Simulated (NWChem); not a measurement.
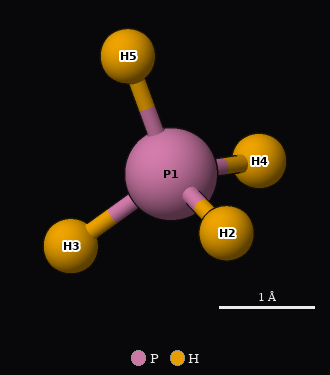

**Figure 1.** The input geometry (ball-and-stick view, seen at a tilt; atoms are numbered from 1 in the order of the input). Bond lengths as drawn: H–P 1.38 Å.

**Run report: PH$_{4}$ (charge +1), property calculation (part 1 of 4)**

System: PH$_{4}$ (phosphonium), charge +1, SMILES [PH4+].
Method: PBE/IGLO-II, RKS, dispersion D3(BJ), sfX2C (NWChem 7.3.0).

The geometry comes from this level: GFN2-xTB.

Input file
```
start calc
memory stack 880 mb heap 220 mb global 1100 mb
charge 1
geometry units angstrom noautoz
P       -0.000020       0.000000       0.000050
H        1.357460      -0.061330       0.210450
H       -0.617320      -1.016050       0.691010
H       -0.261860      -0.133750      -1.343340
H       -0.478250       1.211140       0.441830
end
basis spherical
P library iglo-ii
H library iglo-ii
end
relativistic
x2c on
end
dft
xc xpbe96 cpbe96
disp vdw 4
grid medium
direct
mulliken
end
property
mulliken
efield
moldenfile
molden_norm janpa
end
task dft property
```

Run as:
```bash
nwchem calc.nw > calc.out
```

Log
```
Northwest Computational Chemistry Package (NWChem) 7.3.0
             --------------------------------------------------------

           Job information
           ---------------

    nwchem branch   = 7.3.0
    use scalapack   = T
    input           = calc.nw
    prefix          = calc.
    data base       = ./calc.db
    status          = startup
    nproc           =        1

           Memory information
           ------------------

    heap     =     28835836 doubles =      220.0 Mbytes
    stack    =    115343361 doubles =      880.0 Mbytes
    global   =    144179200 doubles =     1100.0 Mbytes (distinct from heap & stack)
    total    =    288358397 doubles =     2200.0 Mbytes
    verify   = yes
    hardfail = no

           Directory information
           ---------------------

  0 permanent = .
  0 scratch   = .

                                NWChem Input Module
                                -------------------

 Scaling coordinates for geometry "geometry" by  1.889725989
 (inverse scale =  0.529177249)

 C1  symmetry detected

                             Geometry "geometry" -> ""
                             -------------------------

 Output coordinates in angstroms (scale by  1.889725989 to convert to a.u.)

  No.       Tag          Charge          X              Y              Z
 ---- ---------------- ---------- -------------- -------------- --------------
    1 P                   15.0000     0.00000040    -0.00001431     0.00000141
    2 H                    1.0000     0.95436188     0.46653435     0.87310392
    3 H                    1.0000     0.54410292    -0.98503131    -0.79027485
    4 H                    1.0000    -0.43973060     1.03374263    -0.79317523
    5 H                    1.0000    -1.05874026    -0.51503102     0.71032499

      Atomic Mass
      -----------

      P                 30.973760
      H                  1.007825

 Effective nuclear repulsion energy (a.u.)      24.5037969181

            Nuclear Dipole moment (a.u.)
            ----------------------------
        X                 Y               Z
 ---------------- ---------------- ----------------
     0.0000000000    -0.0000000000     0.0000000000

            XYZ format geometry
            -------------------
     5
 geometry
 P                     0.00000040    -0.00001431     0.00000141
 H                     0.95436188     0.46653435     0.87310392
 H                     0.54410292    -0.98503131    -0.79027485
 H                    -0.43973060     1.03374263    -0.79317523
 H                    -1.05874026    -0.51503102     0.71032499

 ==============================================================================
                                internuclear distances
 ------------------------------------------------------------------------------
       center one      |      center two      | atomic units |  angstroms
 ------------------------------------------------------------------------------
    2 H                |   1 P                |     2.59848  |     1.37506
    3 H                |   1 P                |     2.59852  |     1.37508
    4 H                |   1 P                |     2.59873  |     1.37519
    5 H                |   1 P                |     2.59845  |     1.37504
 ------------------------------------------------------------------------------
                         number of included internuclear distances:          4
 ==============================================================================

 ==============================================================================
                                 internuclear angles
 ------------------------------------------------------------------------------
        center 1       |       center 2       |       center 3       |  degrees
 ------------------------------------------------------------------------------
    2 H                |   1 P                |   3 H                |   109.47
    2 H                |   1 P                |   4 H                |   109.46
    2 H                |   1 P                |   5 H                |   109.48
    3 H                |   1 P                |   4 H                |   109.48
    3 H                |   1 P                |   5 H                |   109.47
    4 H                |   1 P                |   5 H                |   109.47
 ------------------------------------------------------------------------------
                            number of included internuclear angles:          6
 ==============================================================================

                      Basis "ao basis" -> "" (spherical)
                      -----
  [basis functions not shown]

 Summary of "ao basis" -> "" (spherical)
 ------------------------------------------------------------------------------
       Tag                 Description            Shells   Functions and Types
 ---------------- ------------------------------  ------  ---------------------
 P                          iglo-ii                 15       35   7s6p2d
 H                          iglo-ii                  4        6   3s1p

  pbe96 is a nonlocal functional; adding pw91lda local functional.
                              NWChem Property Module
                              ----------------------

  itol2e modified to match energy
  convergence criterion.

                                 NWChem DFT Module
                                 -----------------

 Summary of "ao basis" -> "ao basis" (spherical)
 ------------------------------------------------------------------------------
       Tag                 Description            Shells   Functions and Types
 ---------------- ------------------------------  ------  ---------------------
 P                          iglo-ii                 15       35   7s6p2d
 H                          iglo-ii                  4        6   3s1p

  Caching 1-el integrals
  itol2e modified to match energy
  convergence criterion.

            General Information
            -------------------
          SCF calculation type: DFT
          Wavefunction type:  closed shell.
          No. of atoms     :     5
          No. of electrons :    18
           Alpha electrons :     9
            Beta electrons :     9
          Charge           :     1
          Spin multiplicity:     1
          Use of symmetry is: off; symmetry adaption is: off
          Maximum number of iterations:  50
          This is a Direct SCF calculation.
          AO basis - number of functions:    59
                     number of shells:    31
          Convergence on energy requested:  1.00D-07
          Convergence on density requested:  1.00D-05
          Convergence on gradient requested:  5.00D-04

              XC Information
              --------------
          PerdewBurkeErnzerhof Exchange Functional  1.000
            Perdew 1991 LDA Correlation Functional  1.000 local
           PerdewBurkeErnz. Correlation Functional  1.000 non-local

             Grid Information
             ----------------
          Grid used for XC integration:  fine
          Radial quadrature: Mura-Knowles
          Angular quadrature: Lebedev.
          Tag              B.-S. Rad. Rad. Pts. Rad. Cut. Ang. Pts.
          ---              ---------- --------- --------- ---------
          P                   1.00      123           7.0       770
          H                   0.35       60           8.0       590
          Grid pruning is: on
          Number of quadrature shells:   363
          Spatial weights used:  Erf1

          Convergence Information
          -----------------------
          Convergence aids based upon iterative change in
          total energy or number of iterations.
          Levelshifting, if invoked, occurs when the
          HOMO/LUMO gap drops below (HL_TOL):  1.00D-02
          DIIS, if invoked, will attempt to extrapolate
          using up to (NFOCK): 10 stored Fock matrices.

                    Damping( 0%)  Levelshifting(0.5)       DIIS
                  --------------- ------------------- ---------------
          dE  on:    start            ASAP                start
          dE off:    2 iters         50 iters            50 iters

      Screening Tolerance Information
      -------------------------------
          Density screening/tol_rho:  1.00D-11
          AO Gaussian exp screening on grid/accAOfunc:  16
          CD Gaussian exp screening on grid/accCDfunc:  20
          XC Gaussian exp screening on grid/accXCfunc:  20
          Schwarz screening/accCoul:  1.00D-08

 dft: using X2C
      Dispersion Parameters
      ---------------------

           DFT-D3BJ Model
          s6 scale factor  :        1.000000000000
          s8 scale factor  :        0.787500000000
          a1 parameter     :        0.428900000000
          a2 parameter     :        4.440700000000
              vdW contrib  :       -0.001971625632

      Superposition of Atomic Density Guess
      -------------------------------------

 Sum of atomic energies:        -342.62084154
 allocating g_x2c                   59
 calling calc_x2c_1e_scalar
 entering x2c_1e_scalar
 x2c_1e_scalar: nu, nc =                   74                   59
 x2c INFO: the operator will be calculated in an
  uncontracted auxiliary basis
 x2c_1e_scalar: T,V,S done
 x2c_1e_scalar: u2c mem done
 x2c_1e_scalar: u2c done
 x2c_1e_scalar: dens c2u start
 x2c_1e_scalar: dens c2u step1
 x2c_1e_scalar: dens c2u done
 g_densu, g_dens(1) =                  -998                 -993
 x2c_1e_scalar: debug S:
 x2c_1e_scalar: tr(P * S) :    0.1900000E+02
 x2c_1e_scalar: debug T:
 x2c_1e_scalar: tr(P * T) :    0.3426200E+03
 x2c_1e_scalar: debug V:
 x2c_1e_scalar: tr(P * V) :   -0.8641026E+03
 x2c_1e_scalar: 1e energy :   -0.5214826E+03
 x2c_1e_scalar: calculating analytic p.Vp integrals
 x2c_1e_scalar: skipping numerical W integrals
 calling ga_pdsygv replacement sequence of routines
 calling ga_solve
 info from ga_solve:                    1
 largest element in A'X'-B':    2.2204460492503131E-015
 x2c_1e_scalar: u2c trafo of result
 leaving x2c_1e_scalar

      Superposition of Atomic Density Guess
      -------------------------------------

 Sum of atomic energies:        -342.62084154

 Renormalizing density from      19.00 to     18

      Non-variational initial energy
      ------------------------------

 Total energy =    -331.419558
 1-e energy   =    -494.036194
 2-e energy   =     138.112839
 HOMO         =      -0.943824
 LUMO         =      -0.258216

   Time after variat. SCF:      0.1

     ---------------------------------------------
      Total Density - Mulliken Population Analysis
     ---------------------------------------------

    Atom       Charge   Shell Charges
 -----------   ------   -------------------------------------------------------
    1 P   15    15.23   0.92  0.83  0.23  1.02  0.97  1.12  0.40  0.26  1.50  2.89  1.40  2.33  1.25  0.08  0.01
    2 H    1     0.69   0.19  0.41  0.07  0.03
    3 H    1     0.69   0.19  0.41  0.07  0.03
    4 H    1     0.69   0.19  0.41  0.07  0.03
    5 H    1     0.69   0.19  0.41  0.07  0.03
   Time prior to 1st pass:      0.1

 Grid_pts file          = ./calc.gridpts.0
 Record size in doubles =  12289        No. of grid_pts per rec  =   3070
 Max. records in memory =    102        Max. recs in file   = *********

           Memory utilization after 1st SCF pass:
           Heap Space remaining (MW):        0.00                  20
          Stack Space remaining (MW):      115.34           115342876

   convergence    iter        energy       DeltaE   RMS-Dens  Diis-err    time
 ---------------- ----- ----------------- --------- --------- ---------  ------
 d= 0,ls=0.0,diis     1   -343.8361652238 -3.68D+02  1.86D-02  3.17D+01     0.4
 d= 0,ls=0.0,diis     2   -343.9053355713 -6.92D-02  1.63D-02  2.23D+00     0.7
 d= 0,ls=0.0,diis     3   -343.9607206010 -5.54D-02  8.22D-03  8.72D-01     1.0
 d= 0,ls=0.0,diis     4   -344.0235130315 -6.28D-02  1.02D-03  4.58D-03     1.3
 d= 0,ls=0.0,diis     5   -344.0242084699 -6.95D-04  1.55D-04  1.95D-04     1.6
  Resetting Diis
 d= 0,ls=0.0,diis     6   -344.0242374483 -2.90D-05  2.48D-06  3.30D-08     1.9
 d= 0,ls=0.0,diis     7   -344.0242374509 -2.66D-09  4.48D-07  4.14D-10     2.2

         Total DFT energy =     -344.024237450930
      One electron energy =     -518.094876137280
           Coulomb energy =      173.959398295790
    Exchange-Corr. energy =      -24.390584901936
 Nuclear repulsion energy =       24.503796918128

    Dispersion correction =       -0.001971625632

 Numeric. integr. density =       18.000000789572

     Total iterative time =      2.1s

                       DFT Final Molecular Orbital Analysis
                       ------------------------------------

 Vector    1  Occ=2.000000D+00  E=-7.677911D+01
              MO Center=  4.0D-07, -1.4D-05,  1.4D-06, r^2= 4.0D-03
   Bfn.  Coefficient  Atom+Function         Bfn.  Coefficient  Atom+Function
  ----- ------------  ---------------      ----- ------------  ---------------
     1      0.493023  1 P  s                  2      0.415529  1 P  s
     3      0.199079  1 P  s

 Vector    2  Occ=2.000000D+00  E=-6.657867D+00
              MO Center=  3.7D-07, -1.4D-05,  1.2D-06, r^2= 9.0D-02
   Bfn.  Coefficient  Atom+Function         Bfn.  Coefficient  Atom+Function
  ----- ------------  ---------------      ----- ------------  ---------------
     5      0.574583  1 P  s                  4      0.527531  1 P  s
     2     -0.218912  1 P  s                  1     -0.149896  1 P  s
     3     -0.070210  1 P  s                  6      0.056613  1 P  s
     7     -0.027301  1 P  s

 Vector    3  Occ=2.000000D+00  E=-4.838399D+00
              MO Center=  1.5D-06, -3.8D-06,  1.5D-06, r^2= 8.3D-02
   Bfn.  Coefficient  Atom+Function         Bfn.  Coefficient  Atom+Function
  ----- ------------  ---------------      ----- ------------  ---------------
    16      0.468518  1 P  pz                19      0.325537  1 P  pz
    13      0.281118  1 P  pz                10      0.092873  1 P  pz
    15     -0.063268  1 P  py                14      0.047256  1 P  px
    18     -0.043960  1 P  py                22      0.043049  1 P  pz
    12     -0.037962  1 P  py                17      0.032834  1 P  px

 Vector    4  Occ=2.000000D+00  E=-4.838399D+00
              MO Center= -1.0D-06, -2.4D-05, -6.9D-06, r^2= 8.3D-02
   Bfn.  Coefficient  Atom+Function         Bfn.  Coefficient  Atom+Function
  ----- ------------  ---------------      ----- ------------  ---------------
    14      0.418603  1 P  px                17      0.290854  1 P  px
    11      0.251168  1 P  px                15     -0.213244  1 P  py
    18     -0.148166  1 P  py                12     -0.127950  1 P  py
     8      0.082978  1 P  px                16     -0.071017  1 P  pz
    19     -0.049344  1 P  pz                13     -0.042612  1 P  pz

 Vector    5  Occ=2.000000D+00  E=-4.838399D+00
              MO Center=  7.2D-07, -1.5D-05,  9.8D-06, r^2= 8.3D-02
   Bfn.  Coefficient  Atom+Function         Bfn.  Coefficient  Atom+Function
  ----- ------------  ---------------      ----- ------------  ---------------
    15      0.419845  1 P  py                18      0.291716  1 P  py
    12      0.251913  1 P  py                14      0.219735  1 P  px
    17      0.152676  1 P  px                11      0.131844  1 P  px
     9      0.083224  1 P  py                 8      0.043557  1 P  px
    21      0.038580  1 P  py                16      0.034532  1 P  pz
```

Time and hardware: the NWChem run behind this (5 atoms in its input) needed 2.8 s of wall time on one thread of Intel Xeon Platinum 8581C (Emerald Rapids). The host was shared, so the time is rough.
